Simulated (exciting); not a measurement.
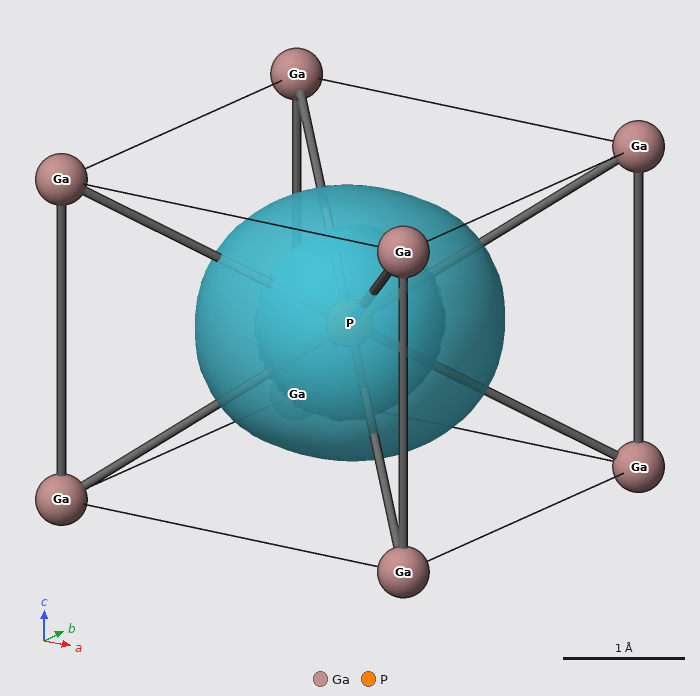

The picture shows: GaP. Isosurface of the ELF at 0.55 (cyan), seen at an oblique angle. Core shells and regions of very low density are left out. Sticks mark near contacts.

Space group P4/mmm; a generated structure, not necessarily the stable one.

All numbers below come from exciting, Kohn-Sham DFT of a periodic cell, PBE, all-electron LAPW+lo, shipped species files.

> Identify the bonds, lone pairs and shells in this picture.

The surface consists of one region wrapped around P (its valence shell), counted in one cell of 2 atoms. Any copies at cell faces, edges or corners count once. Profiles from the grid: Ga–Ga (2.80 Å): the ELF is about 0.30 at the midpoint; no shared electron pair shows on this line. Ga–P (2.82 Å): the ELF peaks at about 0.80 in the valence shell of P, 1.0 Å from its nucleus, and is about 0.45 at the midpoint.

The PBE single point behind this (2 atoms in its input) took 3.6 min on one thread of Arm Neoverse V1. The command was `OMP_NUM_THREADS=1 exciting_smp`. The host was shared with other jobs, which can slow a run.
